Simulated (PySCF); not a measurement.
C3H8FPSi: excited-state calculation

The run: excited-state calculation of C3H8FPSi, SMILES C[Si@@]1(P)C[C@H]1F. Method and program: TDA BHandHLYP/def2-SVPD, vertical, gas phase, core orbitals frozen in the response (PySCF 2.14.0).

The geometry comes from this level: GFN2-xTB. It belongs to a series of runs on one base structure; here: BHandHLYP/def2-SVPD; 1 states, TDA; aux def2-universal-jkfit.

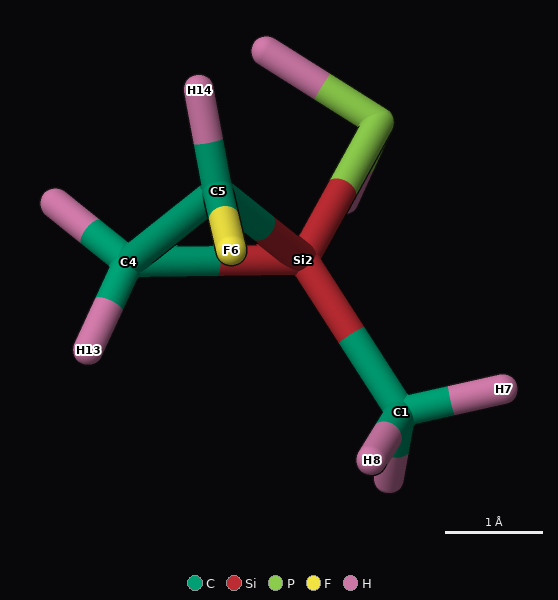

**Figure 1.** The structure (stick view, seen at a tilt; atoms are numbered from 1 in the order of the input). Bond lengths as drawn: C–C 1.53 Å, C–F 1.37 Å, C–H 1.08 to 1.09 Å, C–Si 1.90 to 1.91 Å, H–P 1.39 Å and P–Si 2.24 Å.

**The input**
```
{"job": {"kind": "uv", "xc": "BHandHLYP", "basis": "def2-SVPD", "nstates": 1, "ntriplets": 0, "tda": true, "scf": {"aux": "def2-universal-jkfit"}}, "charge": 0, "multiplicity": 1}
C     -1.432939    -1.387008    -0.066213
Si     0.103345    -0.296705     0.159689
P      1.865722    -1.281206     1.132816
C      0.258689     1.241820    -0.944473
C     -0.191580     1.557708     0.488296
F     -1.475149     2.038250     0.585140
H     -1.649545    -1.931977     0.847676
H     -2.294477    -0.775056    -0.309395
H     -1.291179    -2.111624    -0.862125
H      2.765730    -0.294071     0.766009
H      2.169179    -2.050866     0.022065
H      1.214775     1.657282    -1.232020
H     -0.496979     1.436364    -1.692949
H      0.453732     2.196617     1.083318
```

The first line tells a small driver script what to run in PySCF; the rest is the geometry in Å.

Run on 1 CPU thread, shared host.

Launch command:
```bash
OMP_NUM_THREADS=1 python <driver script> task.json out
```

**The program's output**
```
final grid: 112056 points
cycle   1  E = -849.2638836754  dE =  5.626e-01  |g| = 4.781e-01  |ddm| = 4.845e+00
cycle   2  E = -849.2769969346  dE = -1.311e-02  |g| = 4.786e-01  |ddm| = 1.012e+00
cycle   3  E = -849.3175480944  dE = -4.055e-02  |g| = 5.368e-02  |ddm| = 4.301e-01
cycle   4  E = -849.3180477355  dE = -4.996e-04  |g| = 2.442e-02  |ddm| = 9.116e-02
cycle   5  E = -849.3181952943  dE = -1.476e-04  |g| = 5.220e-03  |ddm| = 3.784e-02
cycle   6  E = -849.3182026386  dE = -7.344e-06  |g| = 1.231e-03  |ddm| = 9.467e-03
cycle   7  E = -849.3182031598  dE = -5.212e-07  |g| = 3.992e-04  |ddm| = 2.825e-03
cycle   8  E = -849.3182032162  dE = -5.649e-08  |g| = 1.171e-04  |ddm| = 8.339e-04
cycle   9  E = -849.3182032214  dE = -5.168e-09  |g| = 3.096e-05  |ddm| = 2.948e-04
cycle  10  E = -849.3182032219  dE = -4.420e-10  |g| = 8.314e-06  |ddm| = 8.643e-05
converged SCF energy = -849.3182032219

Static polarisability (au): isotropic 88.963, principal 72.943 87.907 106.038

Singlet excitations
state   eV       nm        f      main configurations
  1   6.1415    201.9   0.00093   H->L 0.53, H->L+2 0.19
```

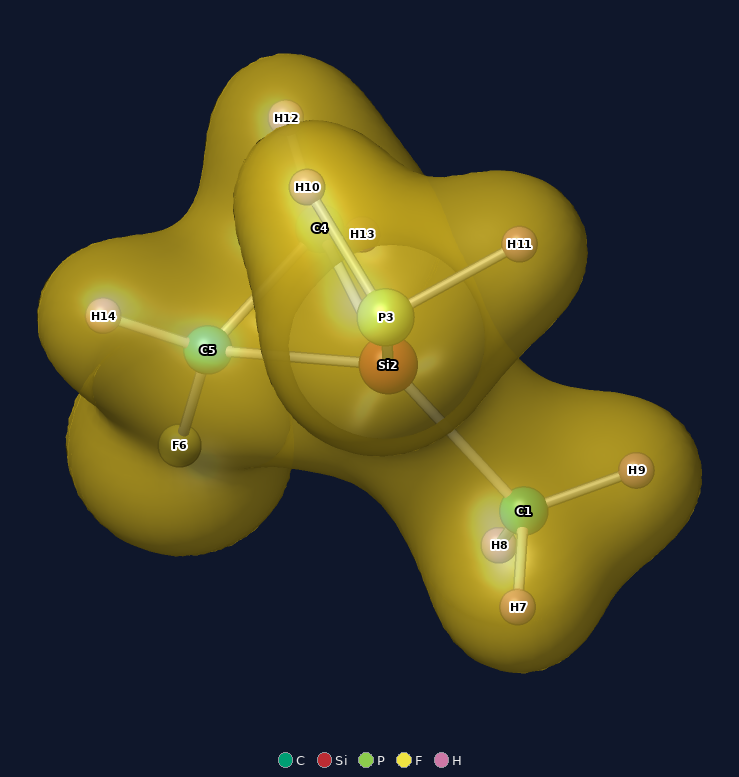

**Figure 2.** Isosurface of the total electron density at 0.2 e/Å³ (yellow), seen at an oblique angle. At this value the surface is in one piece. On the grid the lowest density along these lines, outside the cores, is 1.6 e/Å³ (C–F, 1.37 Å), 1.6 e/Å³ (C–C, 1.53 Å), 0.78 e/Å³ (C–Si, 1.90 Å) and 0.65 e/Å³ (Si–P, 2.24 Å).

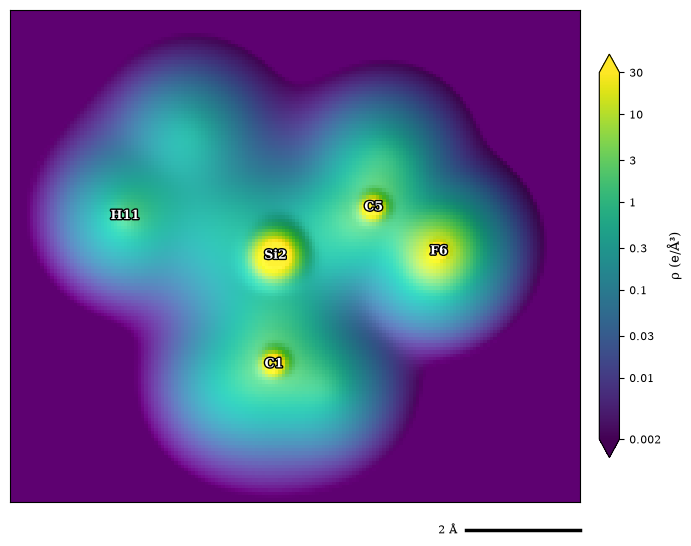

**Figure 3.** Electron density on the plane of atoms C1, Si2 and C5. The section cuts through C, Si, F and H sites. C–F (1.37 Å): ρ is about 2.1 e/Å³ halfway, with its minimum of 1.6 e/Å³ about 0.5 Å from C. C–Si (1.90 Å): ρ is about 0.93 e/Å³ halfway.

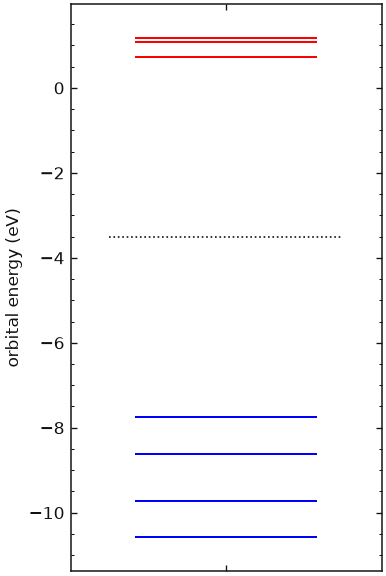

**Figure 4.** Orbital energies near the frontier; the dotted line parts filled from empty levels, and levels within 0.02 eV of each other stand side by side. Highest filled −7.75 eV, lowest empty 0.72 eV, 8.47 eV apart.

**Key numbers**

| quantity | value |
| --- | --- |
| outcome | converged |
| total energy | −849.318203 hartree |
| HOMO | −7.75 eV |
| LUMO | 0.72 eV |
| dipole moment | 2.24 D |
| mean polarisability | 88.96 a.u. |
| lowest excitation | 6.14 eV |
| wall time | 21 s |
| peak memory | 0.7 GiB |

**Remarks**

Settings noted for this run: BHandHLYP/def2-SVPD; 1 states, TDA; aux def2-universal-jkfit.

Hardware: one thread of Arm Neoverse V1. The machine was shared with other jobs.
